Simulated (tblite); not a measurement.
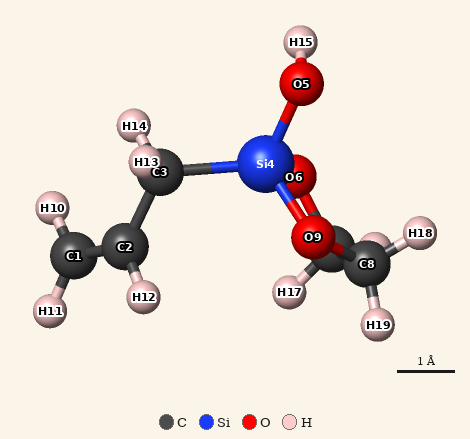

The structure as given in the input (ball-and-stick view, seen at a tilt; atoms are numbered from 1 in the order of the input). Bond lengths as drawn: C–C 1.33 to 1.54 Å, C–H 1.08 to 1.11 Å, C–O 1.43 to 1.44 Å, C–Si 1.87 Å, H–O 0.98 Å and O–Si 1.64 to 1.69 Å.

C₅H₁₀O₃Si: geometry relaxation

The run: geometry relaxation of C₅H₁₀O₃Si, SMILES C=CC[Si]1(O)OCCO1. Method and program: GFN2-xTB geometry optimisation, gas phase (tblite 0.8.0).

It belongs to a series of runs on one base structure; here: constitutional isomer.

The program's output
```
step      E/eV     max force
  0    -811.46671    1.649
  1    -811.57371    0.704
  2    -811.59868    0.299
  3    -811.60772    0.313
  4    -811.61517    0.178
  5    -811.61892    0.152
  6    -811.62336    0.170
  7    -811.62669    0.121
  8    -811.62868    0.120
  9    -811.63057    0.119
 10    -811.63297    0.178
 11    -811.63578    0.176
 12    -811.63802    0.100
 13    -811.63938    0.090
 14    -811.64039    0.084
 15    -811.64146    0.105
 16    -811.64253    0.078
 17    -811.64350    0.088
 18    -811.64442    0.083
 19    -811.64544    0.107
 20    -811.64662    0.114
 21    -811.64797    0.080
 22    -811.64945    0.101
 23    -811.65106    0.102
 24    -811.65290    0.150
 25    -811.65503    0.149
 26    -811.65749    0.139
 27    -811.66031    0.158
 28    -811.66355    0.145
 29    -811.66707    0.170
 30    -811.67051    0.150
 31    -811.67218    0.315
 32    -811.66940    0.604
 33    -811.67649    0.116
 34    -811.67798    0.095
 35    -811.68224    0.278
 36    -811.68378    0.089
 37    -811.68508    0.094
 38    -811.68788    0.101
 39    -811.68888    0.101
 40    -811.69022    0.091
 41    -811.69138    0.094
 42    -811.69278    0.113
 43    -811.69367    0.245
 44    -811.69597    0.108
 45    -811.69864    0.156
 46    -811.70225    0.266
 47    -811.70424    0.127
 48    -811.70613    0.099
 49    -811.70893    0.226
 50    -811.71009    0.092
 51    -811.71158    0.061
 52    -811.71298    0.086
 53    -811.71370    0.081
 54    -811.71511    0.079
 55    -811.71592    0.056
 56    -811.71651    0.055
 57    -811.71692    0.111
 58    -811.71733    0.046
 59    -811.71769    0.035
 60    -811.71795    0.027
 61    -811.71812    0.029
 62    -811.71836    0.032
 63    -811.71852    0.027
 64    -811.71865    0.023
 65    -811.71875    0.025
 66    -811.71887    0.029
 67    -811.71900    0.029
 68    -811.71912    0.025
 69    -811.71922    0.025
 70    -811.71933    0.027
 71    -811.71948    0.033
 72    -811.71966    0.038
 73    -811.71982    0.031
 74    -811.71994    0.022
 75    -811.72003    0.026
 76    -811.72015    0.033
 77    -811.72032    0.038
 78    -811.72049    0.036
 79    -811.72064    0.032
 80    -811.72079    0.033
 81    -811.72099    0.039
 82    -811.72126    0.048
 83    -811.72150    0.035
 84    -811.72164    0.026
 85    -811.72173    0.021
 86    -811.72181    0.022
 87    -811.72190    0.022
 88    -811.72197    0.018
 89    -811.72202    0.017
 90    -811.72208    0.020
 91    -811.72217    0.022
 92    -811.72229    0.024
 93    -811.72242    0.023
 94    -811.72253    0.025
 95    -811.72267    0.024
 96    -811.72287    0.038
 97    -811.72314    0.041
 98    -811.72337    0.035
 99    -811.72350    0.040
100    -811.72359    0.038
101    -811.72368    0.034
102    -811.72380    0.031
103    -811.72390    0.028
104    -811.72397    0.026
105    -811.72404    0.026
106    -811.72412    0.023
107    -811.72422    0.022
108    -811.72430    0.026
109    -811.72437    0.028
110    -811.72444    0.027
111    -811.72452    0.026
112    -811.72465    0.024
113    -811.72477    0.031
114    -811.72485    0.030
115    -811.72490    0.021
116    -811.72495    0.016
117    -811.72499    0.016
118    -811.72502    0.015
119    -811.72505    0.014
120    -811.72510    0.013
121    -811.72515    0.015
122    -811.72519    0.014
123    -811.72522    0.016
124    -811.72524    0.016
125    -811.72528    0.013
126    -811.72533    0.017
127    -811.72539    0.018
128    -811.72544    0.017
129    -811.72549    0.014
130    -811.72553    0.013
131    -811.72557    0.012
132    -811.72561    0.015
133    -811.72564    0.016
134    -811.72569    0.019
135    -811.72576    0.020
136    -811.72585    0.020
137    -811.72597    0.023
138    -811.72612    0.028
139    -811.72631    0.036
140    -811.72654    0.052
141    -811.72676    0.057
142    -811.72695    0.043
143    -811.72708    0.020
144    -811.72715    0.021
145    -811.72719    0.020
146    -811.72724    0.016
147    -811.72728    0.012
148    -811.72730    0.009
```

Trajectory as extended XYZ (Å, eV, eV/Å), 6 of the 149 frames kept, from step=0 to step=148
```
19
Properties=species:S:1:pos:R:3:forces:R:3 step=0 energy=-811.46671
C    -2.9250   -0.8348   -0.1071    0.1570   0.1810   0.2020
C    -2.0075   -0.1345    0.5527   -0.1060  -0.4140   0.1570
C    -1.3279    1.1048    0.0418   -0.9880   0.3490   0.1650
Si    0.5310    1.0135   -0.1692    1.4470  -0.6450   0.4560
O     1.2317    2.4230   -0.6364   -0.3820  -0.2170  -0.8840
O     1.0143   -0.1864   -1.2439    0.2950  -0.2800   1.2570
C     1.6158   -1.2366   -0.4696   -0.2820   0.5280  -0.0860
C     2.2357   -0.5831    0.7832   -0.8010   0.0560   0.1240
O     1.3219    0.4311    1.2104   -0.0740  -0.1880  -1.3730
H    -3.2709   -0.5374   -1.0919    0.1130  -0.1210   0.2140
H    -3.3897   -1.7190    0.3284    0.1870   0.3450  -0.2090
H    -1.7171   -0.4761    1.5604   -0.0200   0.3280  -0.5900
H    -1.5675    1.9280    0.7425    0.1770  -0.3210  -0.2980
H    -1.7640    1.3932   -0.9312    0.0970  -0.1540   0.3790
H     1.2369    2.5738   -1.6006    0.0750  -0.0010   0.8850
H     2.3674   -1.7587   -1.0514    0.1050   0.0940  -0.2730
H     0.8320   -1.9548   -0.1908    0.0850   0.2010   0.0460
H     3.1936   -0.1245    0.5480    0.0700   0.1080  -0.1170
H     2.3796   -1.3121    1.5887   -0.1540   0.1500  -0.0560
19
Properties=species:S:1:pos:R:3:forces:R:3 step=30 energy=-811.67051
C    -2.8274   -0.8445   -0.0877    0.0830   0.0200   0.0100
C    -1.9802   -0.1059    0.6079    0.0040   0.0310   0.0030
C    -1.3603    1.1618    0.1196   -0.0170  -0.0200  -0.0060
Si    0.5081    1.0068   -0.2460   -0.1460   0.0030   0.0350
O     0.9735    2.4456   -0.8484   -0.0120  -0.0880  -0.1060
O     0.9956   -0.2243   -1.2313   -0.0460   0.0840  -0.0170
C     1.6444   -1.2351   -0.5118   -0.0320   0.0400  -0.0280
C     2.1238   -0.6249    0.8210   -0.0380   0.0420   0.0490
O     1.3163    0.4885    1.0866    0.0290   0.1110   0.0090
H    -3.1570   -0.5462   -1.0703    0.0360  -0.0430   0.0040
H    -3.2158   -1.7783    0.2860   -0.0380   0.0770   0.0120
H    -1.6805   -0.4119    1.6027    0.0470  -0.0210  -0.0480
H    -1.4869    1.9477    0.8678    0.0380  -0.0830  -0.0540
H    -1.8696    1.4963   -0.7856    0.0720  -0.0180   0.0450
H     1.3976    2.5052   -1.7045    0.0150  -0.0280   0.1370
H     2.4775   -1.5987   -1.1151    0.0200  -0.0560   0.0150
H     0.9376   -2.0504   -0.3286    0.0030   0.0010  -0.0040
H     3.1675   -0.3001    0.7471   -0.0250   0.0190  -0.0220
H     2.0260   -1.3224    1.6547    0.0060  -0.0690  -0.0330
19
Properties=species:S:1:pos:R:3:forces:R:3 step=59 energy=-811.71769
C    -2.8003   -0.8778   -0.0735    0.0100  -0.0160  -0.0060
C    -1.9551   -0.1325    0.6151   -0.0050   0.0210  -0.0090
C    -1.3662    1.1423    0.1139    0.0110   0.0220  -0.0110
Si    0.4789    1.0156   -0.3174    0.0130  -0.0060   0.0220
O     0.8337    2.4368   -1.0095   -0.0130  -0.0310   0.0080
O     0.9225   -0.2624   -1.2544    0.0130   0.0200  -0.0040
C     1.5892   -1.2409   -0.5116   -0.0140   0.0030  -0.0170
C     2.1075   -0.5840    0.7889   -0.0020  -0.0050  -0.0020
O     1.4157    0.6169    0.9776   -0.0070  -0.0130  -0.0100
H    -3.1222   -0.5945   -1.0620    0.0020   0.0080  -0.0030
H    -3.2081   -1.7964    0.3120    0.0140  -0.0170   0.0270
H    -1.6418   -0.4334    1.6069    0.0130  -0.0020  -0.0180
H    -1.4766    1.9191    0.8691   -0.0130   0.0060   0.0100
H    -1.8996    1.4728   -0.7744   -0.0080   0.0160  -0.0090
H     1.6966    2.6071   -1.3851   -0.0070   0.0030   0.0050
H     2.4085   -1.6368   -1.1158   -0.0080  -0.0160   0.0050
H     0.8886   -2.0480   -0.2772   -0.0110  -0.0100  -0.0050
H     3.1760   -0.3604    0.7104    0.0200   0.0140   0.0050
H     1.9428   -1.2341    1.6511   -0.0080   0.0040   0.0150
19
Properties=species:S:1:pos:R:3:forces:R:3 step=89 energy=-811.72202
C    -2.7531   -0.9065   -0.0651   -0.0080   0.0090   0.0080
C    -1.9183   -0.1307    0.6022    0.0060   0.0000  -0.0010
C    -1.3672    1.1565    0.0898   -0.0010  -0.0030  -0.0080
Si    0.4824    1.0342   -0.3218    0.0030   0.0000   0.0070
O     0.8605    2.4612   -0.9858   -0.0020  -0.0020   0.0070
O     0.9490   -0.2272   -1.2722   -0.0040   0.0020   0.0010
C     1.5410   -1.2392   -0.5095   -0.0060   0.0050   0.0050
C     2.0794   -0.5912    0.7850    0.0050   0.0000  -0.0010
O     1.3729    0.5987    0.9937    0.0090   0.0020   0.0080
H    -3.1143   -0.6329   -1.0430    0.0090  -0.0120   0.0000
H    -3.1182   -1.8368    0.3366    0.0080   0.0020  -0.0020
H    -1.5664   -0.4242    1.5830   -0.0050   0.0000   0.0020
H    -1.4929    1.9356    0.8409   -0.0030  -0.0080  -0.0060
H    -1.9079    1.4696   -0.8004    0.0000   0.0040  -0.0070
H     1.7340    2.6302   -1.3358    0.0000   0.0090  -0.0080
H     2.3394   -1.7008   -1.0944   -0.0140   0.0080   0.0000
H     0.7838   -1.9924   -0.2694    0.0010  -0.0050   0.0000
H     3.1423   -0.3480    0.6825    0.0110  -0.0130   0.0010
H     1.9438   -1.2468    1.6479   -0.0080   0.0000  -0.0060
19
Properties=species:S:1:pos:R:3:forces:R:3 step=118 energy=-811.72502
C    -2.6446   -0.9531   -0.0434   -0.0120   0.0000   0.0020
C    -1.8670   -0.1186    0.6221    0.0050  -0.0080  -0.0050
C    -1.3576    1.1741    0.0810   -0.0070   0.0020   0.0040
Si    0.4955    1.0765   -0.3270   -0.0050   0.0010   0.0000
O     0.8690    2.5087   -0.9777    0.0010   0.0020   0.0060
O     0.9331   -0.1856   -1.2889    0.0020   0.0030  -0.0040
C     1.4738   -1.2267   -0.5287    0.0000   0.0010  -0.0030
C     2.0157   -0.6183    0.7856   -0.0020  -0.0020   0.0000
O     1.4043    0.6269    0.9709   -0.0010   0.0000  -0.0030
H    -2.9910   -0.7252   -1.0380    0.0090  -0.0090  -0.0070
H    -2.9747   -1.8894    0.3739    0.0000   0.0010   0.0110
H    -1.5275   -0.3664    1.6199   -0.0070   0.0000   0.0000
H    -1.5114    1.9657    0.8123    0.0050   0.0120   0.0030
H    -1.9042    1.4475   -0.8191   -0.0020   0.0010  -0.0020
H     1.7410    2.6835   -1.3283    0.0080   0.0020  -0.0030
H     2.2630   -1.7098   -1.1081    0.0000  -0.0010   0.0000
H     0.6851   -1.9541   -0.3115    0.0050  -0.0050   0.0000
H     3.0986   -0.4666    0.7289   -0.0020   0.0040  -0.0020
H     1.7890   -1.2599    1.6401    0.0040  -0.0070   0.0030
19
Properties=species:S:1:pos:R:3:forces:R:3 step=148 energy=-811.72730
C    -2.5680   -0.9870   -0.0036   -0.0010   0.0010   0.0040
C    -1.8906   -0.0662    0.6584   -0.0060  -0.0040  -0.0050
C    -1.3726    1.1961    0.0563   -0.0030  -0.0040   0.0000
Si    0.4885    1.0823   -0.3101    0.0030   0.0000   0.0010
O     0.8958    2.5280   -0.9103    0.0050   0.0030  -0.0020
O     0.9284   -0.1540   -1.3048    0.0010  -0.0060   0.0010
C     1.4519   -1.2218   -0.5693    0.0000  -0.0020  -0.0010
C     1.9909   -0.6531    0.7627   -0.0030  -0.0010  -0.0040
O     1.3653    0.5785    0.9897    0.0020  -0.0030   0.0030
H    -2.8147   -0.8638   -1.0454   -0.0010   0.0010   0.0010
H    -2.9083   -1.8960    0.4635    0.0020   0.0010   0.0030
H    -1.6468   -0.2150    1.7024    0.0040   0.0010  -0.0020
H    -1.5448    2.0306    0.7333    0.0010  -0.0010  -0.0040
H    -1.8962    1.4118   -0.8731    0.0030   0.0030   0.0010
H     1.7710    2.6957   -1.2570   -0.0030  -0.0010   0.0040
H     2.2394   -1.6998   -1.1553   -0.0030   0.0060  -0.0010
H     0.6535   -1.9452   -0.3749    0.0040   0.0010  -0.0020
H     3.0719   -0.4864    0.7053   -0.0070   0.0010   0.0040
H     1.7758   -1.3257    1.5962    0.0000   0.0060  -0.0030
```

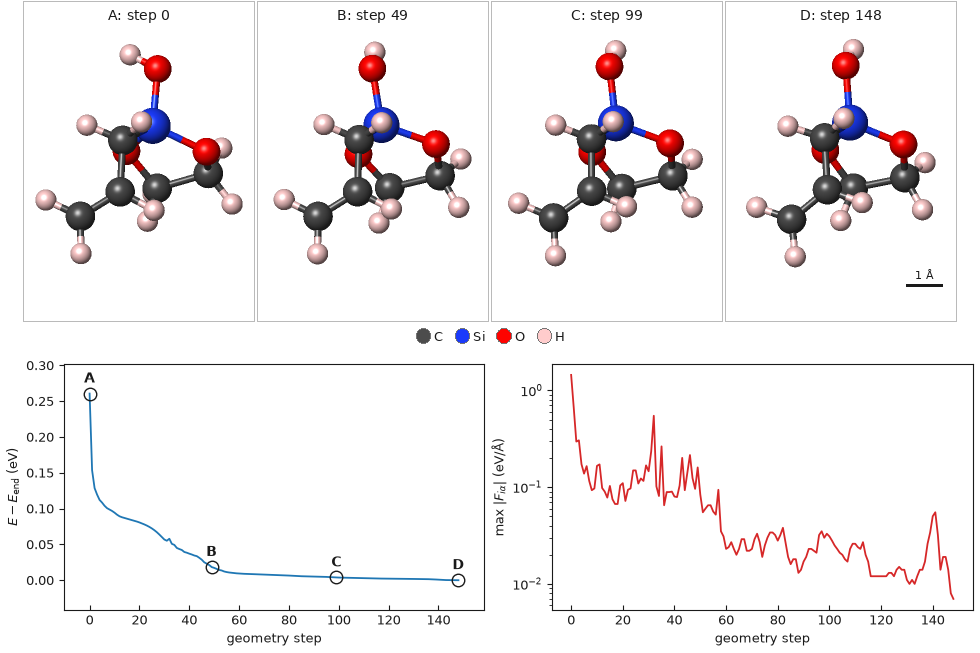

Frames of the relaxation (ball-and-stick view, seen at a tilt) above the curves, on which the letters mark them (steps are counted from 0).

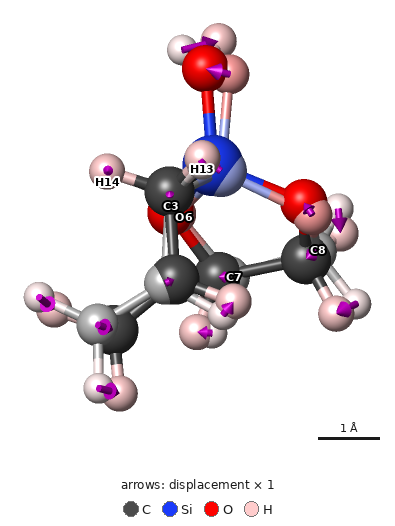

Start (faint) and end (solid) with the displacements as pink arrows, at true length (ball-and-stick view, seen at a tilt). The two geometries are laid on each other by the best rigid fit. The largest move after the best rigid fit is that of H15, 0.66 Å. By element the largest moves are H 0.66 Å, O 0.44 Å, C 0.40 Å, Si 0.16 Å. Among the contacts that change: Si4–O9 1.694 → 1.647 Å, O6–C7 1.437 → 1.398 Å, Si4–O6 1.682 → 1.647 Å, C8–O9 1.430 → 1.400 Å. Among the angles that change: C3–Si4–O5 114.4° → 105.3°, Si4–O5–H15 114.6° → 121.5°, O5–Si4–O9 109.1° → 115.6°. Over 148 geometry steps the energy falls by 0.261 eV. Largest force component: 1.4 eV/Å at the start, 0.007 eV/Å at the end. (Atoms are counted from 1 in the order of the input.)

This output came from the following input.

The input
```
{"job": {"kind": "relax", "xc": "GFN2-xTB", "basis": "xTB"}, "charge": 0, "multiplicity": 1}
C     -2.925000    -0.834800    -0.107100
C     -2.007500    -0.134500     0.552700
C     -1.327900     1.104800     0.041800
Si     0.531000     1.013500    -0.169200
O      1.231700     2.423000    -0.636400
O      1.014300    -0.186400    -1.243900
C      1.615800    -1.236600    -0.469600
C      2.235700    -0.583100     0.783200
O      1.321900     0.431100     1.210400
H     -3.270900    -0.537400    -1.091900
H     -3.389700    -1.719000     0.328400
H     -1.717100    -0.476100     1.560400
H     -1.567500     1.928000     0.742500
H     -1.764000     1.393200    -0.931200
H      1.236900     2.573800    -1.600600
H      2.367400    -1.758700    -1.051400
H      0.832000    -1.954800    -0.190800
H      3.193600    -0.124500     0.548000
H      2.379600    -1.312100     1.588700
```

The first line tells a small driver script what to run in tblite; the rest is the geometry in Å.

Launch command:
```bash
OMP_NUM_THREADS=1 python <driver script> task.json out
```

Key numbers

| quantity | value |
| --- | --- |
| outcome | converged |
| total energy | −811.7273 eV |
| hardware | 1 CPU thread, shared host |
| wall time | 1 s |
| peak memory | 0.18 GiB |

Hardware: one thread of Arm Neoverse V2. The machine was shared with other jobs.
